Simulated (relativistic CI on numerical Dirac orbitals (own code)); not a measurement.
```
atom Yb  Z=70  charge=3  electrons=67
nucleus A=174  rms_radius_fm=5.3108
hamiltonian dirac-coulomb  breit=on  qed=on  c_scale=1
orbitals kli  potential=per-configuration
slater_scale 0.7
correlation none
mixing on
configurations
  [Xe] 4f13
  [Kr] 4d9 4f14 5s2 5p6
end
absorption N4,5 T=300 lorentz=0.75 gauss=0.2
crystal_field D3h B20=170 B40=-270 B60=-410 B66=750
```

Multiplet model: relativistic Dirac–Coulomb–Breit theory, one configuration a step, Slater integrals scaled by 0.7, 300 K, Voigt broadening (Lorentzian 0.75 eV, Gaussian 0.2 eV full widths), computed with a radial Dirac CI code. Dichroism is for the ground state at zero temperature, magnetised by a magnetic field of 10 T along z (linear: z less the mean of x and y).

The N₄,₅ X-ray absorption spectrum that results, with the strongest transitions as sticks:

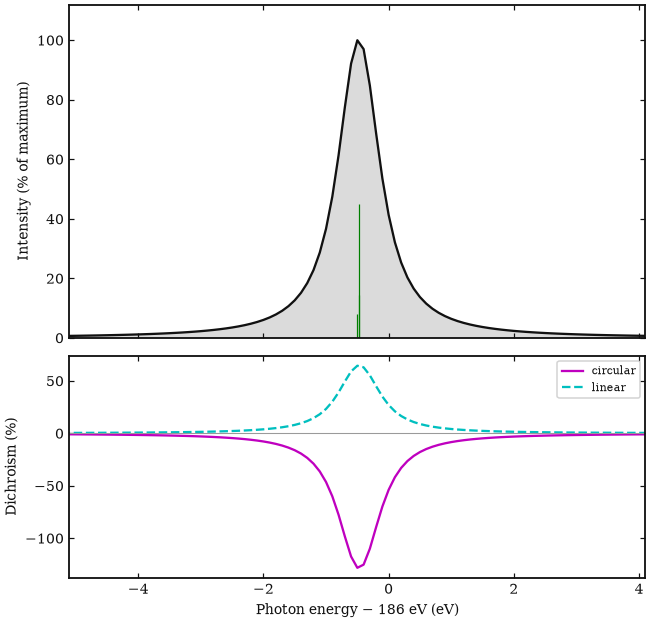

The main maxima lie at 185.5 eV (100), heights in % of the largest; the centroid is at 185.5 eV. The ground state has S = 0.50. The circular dichroism (Δm = −1 less Δm = +1) is largest at 185.5 eV, −128 % of the isotropic maximum. The magnetised ground state has ⟨Lz⟩ = −1.28 and ⟨Sz⟩ = −0.22.

Caveat: free-ion energies, so absolute edge positions are off by a few eV from solids; core and valence shell share one n, so the strongest features autoionise and are far broader and can lie several eV off in experiment.
